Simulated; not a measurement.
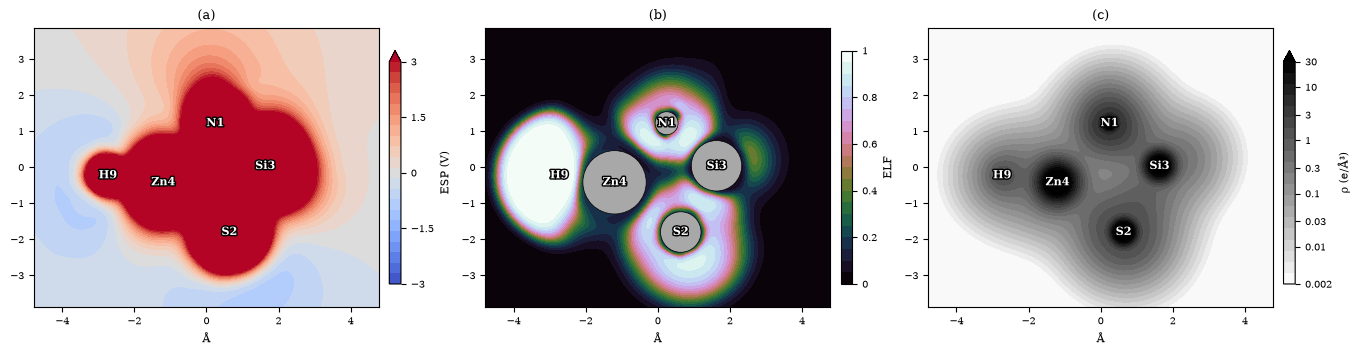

H5NSSiZn (SMILES [NH2+]1[SiH2][S][ZnH-]1). (a) electrostatic potential; (b) electron localisation function; (c) total electron density on the plane of atoms Si3, S2 and Zn4. Grey discs cover the atomic cores in the ELF map.

Geometry: PBE0-D3(BJ)/def2-SVP.

These are results of isolated molecule in a Gaussian basis; Kohn-Sham density functional theory, functional PBE0, not measurements.

```xyz
9

N    -0.7362   -0.6730    1.2629
S     1.5583    0.2833   -0.4948
Si   -0.4816    0.4986   -0.1062
Zn    1.3782   -1.2259    1.2276
H    -1.3732   -1.4445    1.0620
H    -1.0444   -0.2548    2.1413
H    -0.9190    1.8356    0.3971
H    -1.4088    0.0773   -1.1994
H     2.0235   -2.2664    2.1801
```

### Describe what can be read from this map.

The section cuts through N, S, Si, Zn and H sites.
Si–N (1.82 Å): the density is about 0.94 e/Å³ at the midpoint; the ELF peaks at about 0.95 between the atoms; a polar covalent bond.
Si–S (2.09 Å): ρ is about 0.89 e/Å³ halfway; the ELF peaks at about 0.90 between the atoms: localised, covalent bonding.
Zn–N (2.19 Å): ρ at the midpoint is about 0.41 e/Å³; the ELF peaks at about 0.90 in the valence shell of N, 0.7 Å from its nucleus, and is about 0.25 at the midpoint.
Zn–S (2.30 Å): ρ at the midpoint is about 0.54 e/Å³; the ELF peaks at about 0.85 in the valence shell of S, 0.9 Å from its nucleus, and is about 0.55 at the midpoint.
Zn–H (1.55 Å): ρ is about 1.1 e/Å³ halfway; the ELF climbs to about 1 towards the hydrogen.
The ELF also peaks beside S2, away from the bonds: lone-pair regions.
Outside the dense part of the molecule the potential is most negative (−0.9 V) near S2.

Cost: the run behind this (9 atoms in its input) took 10 s on 2 threads of Arm Neoverse V1. Command: `dft run input.yaml --threads 2 --pin off --max-ram 4350MiB --events-out events.jsonl --progress --plain --runs-dir runs`. The host was shared with other jobs. The program was a development build.
